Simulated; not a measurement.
## Nudged elastic band of CH5OSi

System: CH5OSi, multiplicity 2, SMILES OC[SiH2].
Method: UKS B3LYP/def2-SVP.

It belongs to a series of runs on one base structure; here: band between the two ends.

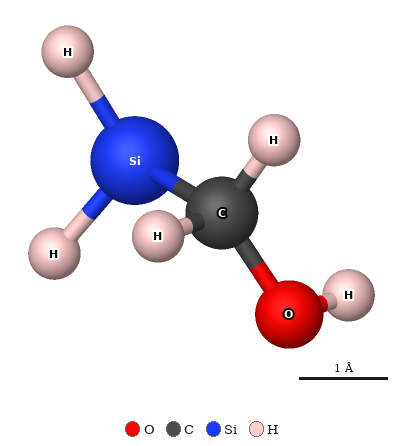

The input geometry (ball-and-stick view, seen at a tilt). Bond lengths as drawn: C–H 1.11 Å, C–O 1.42 Å, C–Si 1.92 Å, H–O 0.97 Å and H–Si 1.50 Å.

**The input**
```yaml
crystal:
  periodic: [false, false, false]
  atoms:
    - { symbol: O, position_ang: [-0.809533, 1.020479, -1.053142] }
    - { symbol: C, position_ang: [-0.299392, 0.572927, 0.191508] }
    - { symbol: Si, position_ang: [0.534535, -1.154127, 0.109086] }
    - { symbol: H, position_ang: [-1.525566, 0.428138, -1.317936] }
    - { symbol: H, position_ang: [-1.058629, 0.591967, 1.000399] }
    - { symbol: H, position_ang: [0.478574, 1.298408, 0.492673] }
    - { symbol: H, position_ang: [1.023718, -1.586743, 1.457331] }
    - { symbol: H, position_ang: [1.656304, -1.171048, -0.879918] }
magnetization:
  spin_polarized: true
  initial_magnetization: 1
basis:
  gaussian: { orbitals: def2-SVP }
hamiltonian:
  xc: b3lyp
neb:
  order_check: false
  images: 7
  f_tol: 0.05
  max_iterations: 60
  final_atoms:
    - { symbol: O, position_ang: [-0.70338527, 1.14363506, -1.00178479] }
    - { symbol: C, position_ang: [-0.27584726, 0.62329505, 0.24422485] }
    - { symbol: Si, position_ang: [1.08397386, -0.72437182, 0.09083198] }
    - { symbol: H, position_ang: [-1.0779509, 0.42014901, -1.52139422] }
    - { symbol: H, position_ang: [-1.1187366, 0.20689343, 0.8403257] }
    - { symbol: H, position_ang: [0.11247322, 1.47150226, 0.83215016] }
    - { symbol: H, position_ang: [1.34999321, -1.3818624, 1.41253439] }
    - { symbol: H, position_ang: [0.62949074, -1.75923959, -0.89688707] }
  initial_path:
    images:
      - { positions_ang: [[-0.809533, 1.020479, -1.053142], [-0.299392, 0.572927, 0.191508], [0.534535, -1.154127, 0.109086], [-1.525566, 0.428138, -1.317936], [-1.058629, 0.591967, 1.000399], [0.478574, 1.298408, 0.492673], [1.023718, -1.586743, 1.457331], [1.656304, -1.171048, -0.879918]] }
      - { positions_ang: [[-0.79132942, 1.00882228, -1.04696151], [-0.28856803, 0.58382405, 0.20886625], [0.6014396, -1.10892446, 0.13170802], [-1.47648609, 0.39147289, -1.32304066], [-1.06605094, 0.58136458, 0.99367613], [0.44903088, 1.3398865, 0.51285349], [0.99528267, -1.60388997, 1.46367796], [1.57669233, -1.19255487, -0.94077867]] }
      - { positions_ang: [[-0.77312584, 0.99716557, -1.04078103], [-0.27774406, 0.5947211, 0.2262245], [0.66834419, -1.06372192, 0.15433004], [-1.42740618, 0.35480778, -1.32814533], [-1.07347288, 0.57076217, 0.98695325], [0.41948776, 1.381365, 0.53303398], [0.96684734, -1.62103694, 1.47002491], [1.49708066, -1.21406174, -1.00163933]] }
      - { positions_ang: [[-0.75492225, 0.98550885, -1.03460054], [-0.26692008, 0.60561815, 0.24358274], [0.73524879, -1.01851939, 0.17695206], [-1.37832627, 0.31814266, -1.33324999], [-1.08089481, 0.56015975, 0.98023038], [0.38994464, 1.42284349, 0.55321447], [0.93841201, -1.63818392, 1.47637187], [1.41746899, -1.23556861, -1.0625]] }
      - { positions_ang: [[-0.73671867, 0.97385214, -1.02842005], [-0.25609611, 0.6165152, 0.26094099], [0.80215338, -0.97331685, 0.19957408], [-1.32924636, 0.28147755, -1.33835466], [-1.08831675, 0.54955733, 0.97350751], [0.36040151, 1.46432199, 0.57339496], [0.90997668, -1.65533089, 1.48271883], [1.33785732, -1.25707548, -1.12336066]] }
      - { positions_ang: [[-0.72838532, 1.01629787, -1.02176124], [-0.2610339, 0.61821017, 0.25676196], [0.8726085, -0.91108059, 0.17238856], [-1.2664225, 0.31614542, -1.38411455], [-1.09592171, 0.46389136, 0.94021205], [0.29841944, 1.46611706, 0.63808376], [1.01998081, -1.58696377, 1.46517272], [1.16076567, -1.38261651, -1.06674226]] }
      - { positions_ang: [[-0.72005197, 1.0587436, -1.01510242], [-0.26597169, 0.61990513, 0.25258292], [0.94306362, -0.84884433, 0.14520303], [-1.20359863, 0.35081328, -1.42987444], [-1.10352667, 0.37822538, 0.9069166], [0.23643737, 1.46791212, 0.70277256], [1.12998495, -1.51859664, 1.44762661], [0.98367403, -1.50815753, -1.01012387]] }
      - { positions_ang: [[-0.71171862, 1.10118933, -1.0084436], [-0.27090948, 0.62160009, 0.24840389], [1.01351874, -0.78660808, 0.11801751], [-1.14077477, 0.38548114, -1.47563433], [-1.11113164, 0.2925594, 0.87362115], [0.17445529, 1.46970719, 0.76746136], [1.23998908, -1.45022952, 1.4300805], [0.80658238, -1.63369856, -0.95350547]] }
      - { positions_ang: [[-0.70338527, 1.14363506, -1.00178479], [-0.27584726, 0.62329505, 0.24422485], [1.08397386, -0.72437182, 0.09083198], [-1.0779509, 0.42014901, -1.52139422], [-1.1187366, 0.20689343, 0.8403257], [0.11247322, 1.47150226, 0.83215016], [1.34999321, -1.3818624, 1.41253439], [0.62949074, -1.75923959, -0.89688707]] }
```

Run on 1 thread of Arm Neoverse V1, 24 GiB of memory available, shared host.

Command:
```bash
dft run input.yaml --threads 1 --pin off --max-ram 2048MiB --backend cpu --events-out ev --progress --plain --runs-dir out
```

**Log**
```
Engine: dft, aarch64-unknown-linux-gnu
Functional definition: B3LYP
  parameter a0 = 0.2
  parameter ax = 0.72
  parameter ac = 0.81
  exchange = (1 - a0 - ax)*slater_x + ax*b88_x + a0*exact_x
  correlation = (1 - ac)*vwn_rpa_c + ac*lyp_c
753 factors; integrals over basis functions are off by at most 3.8e-4 eV
mean field evaluation 1: about -11032.3157 eV, gradient 3.2e1 eV
mean field evaluation 2: about -11012.6686 eV, gradient 6.7e1 eV
mean field evaluation 4: about -11036.7060 eV, gradient 4.4e0 eV
mean field evaluation 8: about -11036.8395 eV, gradient 2.4e-1 eV
mean field evaluation 16: about -11036.8399 eV, gradient 1.1e-4 eV
mean field -11036.83991345 eV, -405.5963857803 hartree, gradient 2.1e-5 eV, S^2 0.751513; 0 other end points of the search recorded, 0 dependent functions left out
the calculation of the forces begins
reference -11036.84012775 eV, -405.5963936558 hartree; 17, 16 occupied and 54, 55 virtual orbitals, 753 factors
753 factors; integrals over basis functions are off by at most 5.4e-4 eV
mean field evaluation 32: about -11036.8424 eV, gradient 1.1e-4 eV
mean field -11036.84236453 eV, -405.5964758562 hartree, gradient 3.1e-5 eV, S^2 0.751432; 0 other end points of the search recorded, 0 dependent functions left out
[... from here on the field's lines of each further geometry are left out, up to the last ...]
NEB iter   1: max|band force component| = 3.430e0 eV/Å  barrier→ = 0.5081 eV  barrier← = 0.5105 eV  Δτ_max = 0.2000 Å  (241 SCF iters)
NEB iter   2: max|band force component| = 1.289e0 eV/Å  barrier→ = 0.2935 eV  barrier← = 0.2960 eV  Δτ_max = 0.1871 Å  (202 SCF iters)
NEB iter   3: max|band force component| = 3.786e-1 eV/Å  barrier→ = 0.2798 eV  barrier← = 0.2822 eV  CI = image 3  Δτ_max = 0.1254 Å  (198 SCF iters)
NEB iter   4: max|band force component| = 2.533e-1 eV/Å  barrier→ = 0.2874 eV  barrier← = 0.2899 eV  CI = image 3  Δτ_max = 0.0399 Å  (193 SCF iters)
NEB iter   5: max|band force component| = 1.443e-1 eV/Å  barrier→ = 0.2801 eV  barrier← = 0.2826 eV  CI = image 3  Δτ_max = 0.1991 Å  (184 SCF iters)
NEB iter   6: max|band force component| = 1.902e-1 eV/Å  barrier→ = 0.2669 eV  barrier← = 0.2693 eV  CI = image 3  Δτ_max = 0.1001 Å  (198 SCF iters)
NEB iter   7: max|band force component| = 1.313e-1 eV/Å  barrier→ = 0.2603 eV  barrier← = 0.2627 eV  CI = image 3  Δτ_max = 0.1000 Å  (185 SCF iters)
NEB iter   8: max|band force component| = 1.497e-1 eV/Å  barrier→ = 0.2546 eV  barrier← = 0.2570 eV  CI = image 3  Δτ_max = 0.0500 Å  (182 SCF iters)
NEB iter   9: max|band force component| = 1.178e-1 eV/Å  barrier→ = 0.2521 eV  barrier← = 0.2545 eV  CI = image 3  Δτ_max = 0.0500 Å  (182 SCF iters)
NEB iter  10: max|band force component| = 9.701e-2 eV/Å  barrier→ = 0.2500 eV  barrier← = 0.2524 eV  CI = image 3  Δτ_max = 0.1001 Å  (181 SCF iters)
NEB iter  11: max|band force component| = 6.039e-2 eV/Å  barrier→ = 0.2472 eV  barrier← = 0.2496 eV  CI = image 3  Δτ_max = 0.1998 Å  (181 SCF iters)
NEB iter  12: max|band force component| = 6.742e-2 eV/Å  barrier→ = 0.2465 eV  barrier← = 0.2490 eV  CI = image 3  Δτ_max = 0.0997 Å  (189 SCF iters)
NEB iter  13: max|band force component| = 6.824e-2 eV/Å  barrier→ = 0.2465 eV  barrier← = 0.2489 eV  CI = image 3  Δτ_max = 0.0136 Å  (178 SCF iters)
the calculation of the forces begins
reference -11036.82047887 eV, -405.5956715727 hartree; 17, 16 occupied and 54, 55 virtual orbitals, 753 factors
753 factors; integrals over basis functions are off by at most 4.1e-4 eV
mean field -11036.59341892 eV, -405.5873272736 hartree, gradient 3.6e-5 eV, S^2 0.754916; 1 other end points of the search recorded, 0 dependent functions left out
the calculation of the forces begins
reference -11036.59363219 eV, -405.5873351110 hartree; 17, 16 occupied and 54, 55 virtual orbitals, 753 factors
NEB iter  14: max|band force component| = 2.387e-2 eV/Å  barrier→ = 0.2465 eV  barrier← = 0.2489 eV  CI = image 3  Δτ_max = 0.0000 Å  (358 SCF iters)
```

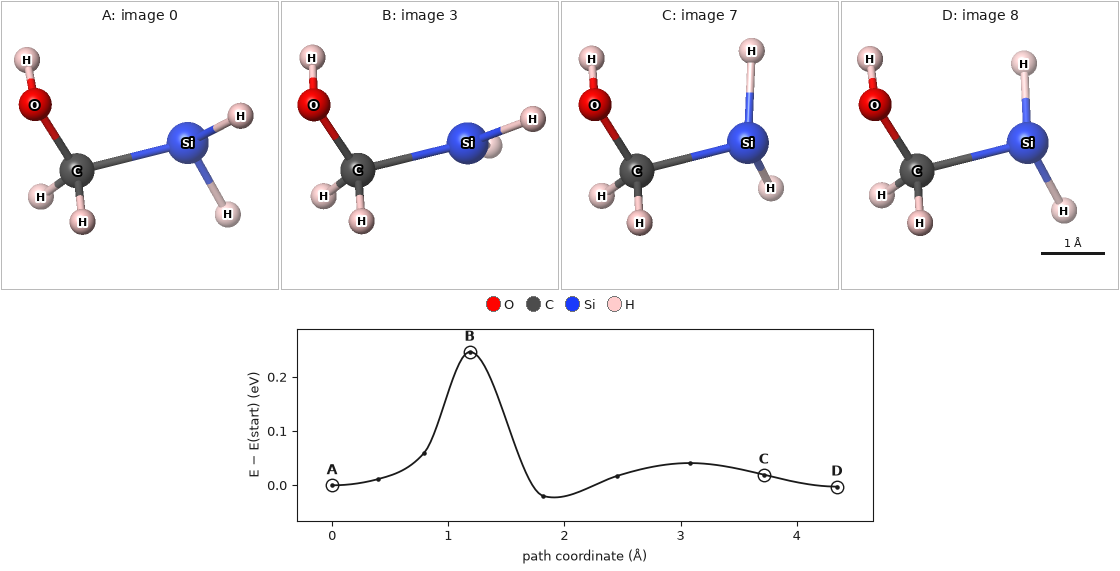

Images of the last band (counted from 0; ball-and-stick, seen at a tilt) above the energy along the path; the line is a cubic interpolation that uses the forces. The highest image is number 3, 0.246 eV above the start and 0.249 eV above the end (the climbing image); the end lies 0.002 eV below the start. The path is 4.35 Å long. The band converged in 14 iterations.

```
Total energy: -11036.59363219 eV, -405.5873351110 hartree
Atom 0 at    -0.985882     0.930231    -0.995716 Å, force     0.000523     0.000317    -0.001611 eV/Å
Atom 1 at    -0.236023     0.691507     0.185002 Å, force    -0.000912     0.000814     0.000964 eV/Å
Atom 2 at     0.796070    -0.914298     0.190807 Å, force     0.000342    -0.002292    -0.000869 eV/Å
Atom 3 at    -1.556819     0.165614    -1.151011 Å, force    -0.000202    -0.000233     0.001119 eV/Å
Atom 4 at    -0.864830     0.686025     1.100114 Å, force     0.000247    -0.000051    -0.000452 eV/Å
Atom 5 at     0.444697     1.552145     0.291296 Å, force     0.000120     0.000002     0.000366 eV/Å
Atom 6 at     0.518922    -1.990270     1.171361 Å, force    -0.000253     0.000424     0.000647 eV/Å
Atom 7 at     1.883875    -1.120952    -0.791852 Å, force     0.000135     0.001020    -0.000164 eV/Å
Dipole moment:    -0.084645    -0.158787     0.170335 e Å
this run last wrote the band of iteration 14 to [file]
```

**The last band as extended XYZ (Å, eV, eV/Å)**
```
8
Properties=species:S:1:pos:R:3:forces:R:3 image=0 energy=-11036.83991
O    -0.8095    1.0205   -1.0531    0.0060   0.0082  -0.0042
C    -0.2994    0.5729    0.1915   -0.0108  -0.0075  -0.0030
Si    0.5345   -1.1541    0.1091    0.0060   0.0093   0.0006
H    -1.5256    0.4281   -1.3179   -0.0003  -0.0036   0.0051
H    -1.0586    0.5920    1.0004   -0.0005   0.0018   0.0035
H     0.4786    1.2984    0.4927    0.0001  -0.0012  -0.0011
H     1.0237   -1.5867    1.4573   -0.0009  -0.0028   0.0012
H     1.6563   -1.1710   -0.8799    0.0005  -0.0043  -0.0021
8
Properties=species:S:1:pos:R:3:forces:R:3 image=1 energy=-11036.82850
O    -0.9045    1.0061   -1.0338    0.0112   0.0063  -0.0064
C    -0.2750    0.5994    0.1710   -0.0049  -0.0105   0.0039
Si    0.5659   -1.1225    0.0531   -0.0076  -0.0091  -0.0006
H    -1.5872    0.3561   -1.2476   -0.0023   0.0189  -0.0093
H    -0.9608    0.6209    1.0433   -0.0137  -0.0081  -0.0074
H     0.5078    1.3500    0.3829    0.0013  -0.0170   0.0133
H     0.8384   -1.7170    1.3991    0.0298   0.0237   0.0165
H     1.8154   -1.0929   -0.7681   -0.0138  -0.0043  -0.0101
8
Properties=species:S:1:pos:R:3:forces:R:3 image=2 energy=-11036.78041
O    -0.9822    0.9697   -0.9975    0.0043   0.0306   0.0055
C    -0.2463    0.6533    0.1778   -0.0123  -0.0279  -0.0064
Si    0.6152   -1.0553    0.0281   -0.1369  -0.1141  -0.1343
H    -1.5771    0.2290   -1.1792   -0.0178   0.0538  -0.0214
H    -0.8771    0.6673    1.0912   -0.0094  -0.0158  -0.0034
H     0.4929    1.4633    0.3059    0.0400  -0.0720   0.0157
H     0.6589   -1.8706    1.2774    0.1074   0.0929   0.0811
H     1.9158   -1.0566   -0.7038    0.0246   0.0525   0.0632
8
Properties=species:S:1:pos:R:3:forces:R:3 image=3 energy=-11036.59342
O    -0.9859    0.9302   -0.9957    0.0005   0.0003  -0.0016
C    -0.2360    0.6915    0.1850   -0.0009   0.0008   0.0010
Si    0.7961   -0.9143    0.1908    0.0003  -0.0023  -0.0009
H    -1.5568    0.1656   -1.1510   -0.0002  -0.0002   0.0011
H    -0.8648    0.6860    1.1001    0.0002  -0.0001  -0.0005
H     0.4447    1.5521    0.2913    0.0001   0.0000   0.0004
H     0.5189   -1.9903    1.1714   -0.0003   0.0004   0.0006
H     1.8839   -1.1210   -0.7919    0.0001   0.0010  -0.0002
8
Properties=species:S:1:pos:R:3:forces:R:3 image=4 energy=-11036.85965
O    -0.9113    0.7512   -0.9988    0.0437  -0.0526   0.0006
C    -0.1867    0.7122    0.2239   -0.0106   0.0264  -0.0050
Si    0.9964   -0.7899    0.4214    0.0449   0.0304   0.0496
H    -1.5390    0.0170   -1.0164    0.0158  -0.0399   0.0467
H    -0.8496    0.7654    1.1116    0.0042   0.0189  -0.0014
H     0.4269    1.6270    0.2473   -0.0065   0.0262  -0.0027
H     0.2709   -2.0347    0.8286   -0.0589  -0.0158  -0.0770
H     1.7925   -1.0482   -0.8175   -0.0325   0.0063  -0.0108
8
Properties=species:S:1:pos:R:3:forces:R:3 image=5 energy=-11036.82280
O    -0.8582    0.8243   -0.9935    0.0096  -0.0032  -0.0099
C    -0.1988    0.7170    0.2575   -0.0077   0.0026  -0.0008
Si    1.0501   -0.7493    0.3565   -0.0127   0.0045  -0.0090
H    -1.3364    0.0035   -1.1695   -0.0146  -0.0181   0.0389
H    -0.9074    0.6300    1.1081    0.0061   0.0169   0.0056
H     0.3378    1.6675    0.4065    0.0046   0.0066  -0.0122
H     0.4555   -1.9331    1.0583   -0.0255  -0.0216  -0.0215
H     1.4574   -1.1600   -1.0239    0.0403   0.0123   0.0090
8
Properties=species:S:1:pos:R:3:forces:R:3 image=6 energy=-11036.79885
O    -0.8099    0.9287   -1.0073    0.0062   0.0023  -0.0028
C    -0.2231    0.6982    0.2596   -0.0021  -0.0003   0.0006
Si    1.0844   -0.7266    0.2715   -0.0065  -0.0043  -0.0104
H    -1.2284    0.1111   -1.3073   -0.0010  -0.0019   0.0069
H    -0.9763    0.4821    1.0483   -0.0008   0.0002  -0.0006
H     0.2571    1.6445    0.5571   -0.0014   0.0007   0.0024
H     0.7418   -1.7934    1.2694   -0.0001   0.0025   0.0070
H     1.1545   -1.3446   -1.0914    0.0056   0.0009  -0.0033
8
Properties=species:S:1:pos:R:3:forces:R:3 image=7 energy=-11036.82027
O    -0.7546    1.0320   -1.0125    0.0086   0.0084  -0.0005
C    -0.2485    0.6660    0.2567   -0.0047  -0.0069   0.0009
Si    1.0971   -0.7137    0.1785    0.0084   0.0050  -0.0118
H    -1.1395    0.2462   -1.4230    0.0075   0.0122  -0.0094
H    -1.0479    0.3370    0.9573   -0.0084  -0.0105  -0.0081
H     0.1793    1.5788    0.7033   -0.0053  -0.0069   0.0137
H     1.0495   -1.6015    1.3876    0.0198   0.0170   0.0083
H     0.8646   -1.5448   -1.0480   -0.0259  -0.0183   0.0070
8
Properties=species:S:1:pos:R:3:forces:R:3 image=8 energy=-11036.84237
O    -0.7034    1.1436   -1.0018   -0.0003   0.0029   0.0021
C    -0.2758    0.6233    0.2442   -0.0026   0.0059  -0.0097
Si    1.0840   -0.7244    0.0908    0.0009  -0.0059   0.0045
H    -1.0780    0.4201   -1.5214    0.0012  -0.0019   0.0025
H    -1.1187    0.2069    0.8403    0.0007  -0.0021   0.0019
H     0.1125    1.4715    0.8321    0.0005  -0.0031   0.0012
H     1.3500   -1.3819    1.4125   -0.0008   0.0029  -0.0033
H     0.6295   -1.7592   -0.8969    0.0005   0.0014   0.0008
```

**Key numbers**

```csv
quantity,value
outcome,converged
"highest image above the start",0.246 eV
"highest image above the end",0.249 eV
wall time,5.1 min
peak memory,0.17 GiB
```

**Notes**

Whether the highest image is a saddle point, and of what order, was not checked.
